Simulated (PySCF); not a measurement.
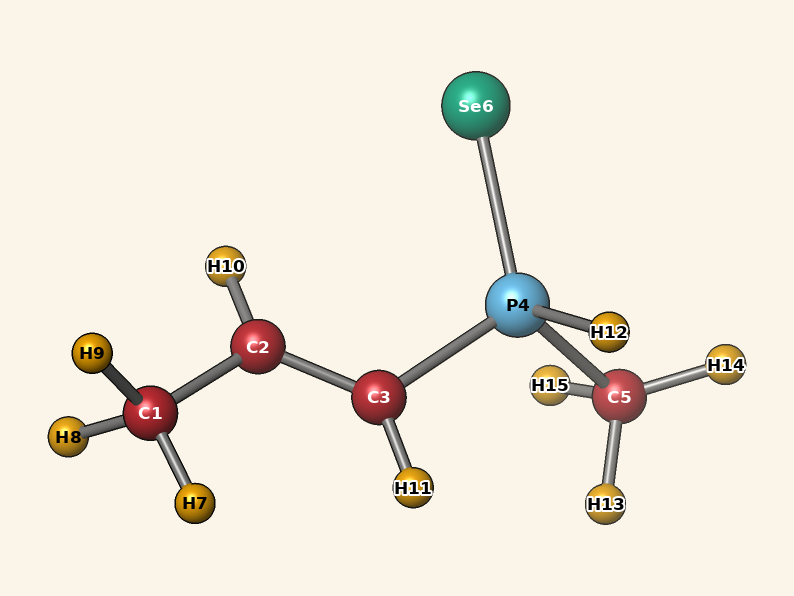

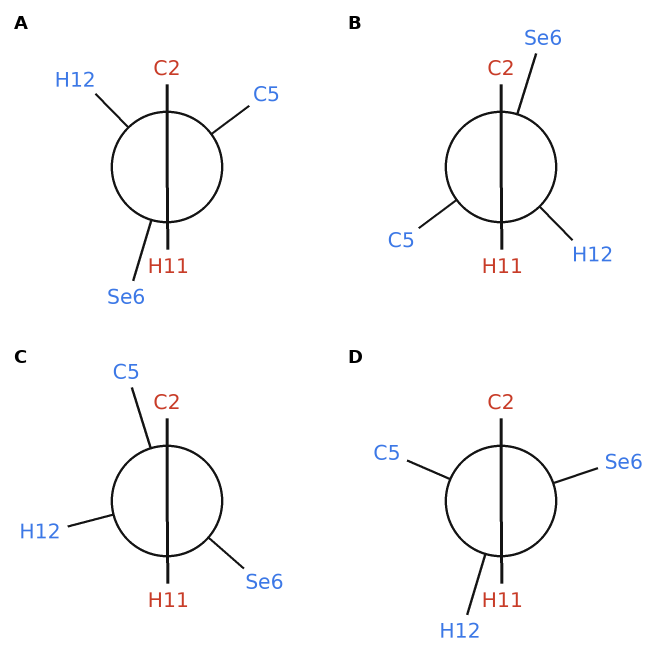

Atoms fade into the background with distance from the viewer. Bonds that would overlap in a projection are set slightly apart. Geometry: a frame of a GFN2-xTB molecular-dynamics simulation, not a minimum.

Which Newman projection shows the view along C3–P4, with C3 in front?

B. The torsion angle C2–C3–P4–Se6 is 11°, synperiplanar (eclipsed).

The PBE0/pcSseg-1 NMR shielding run behind this (15 atoms in its input) needed 58 s on one thread (processor not recorded).
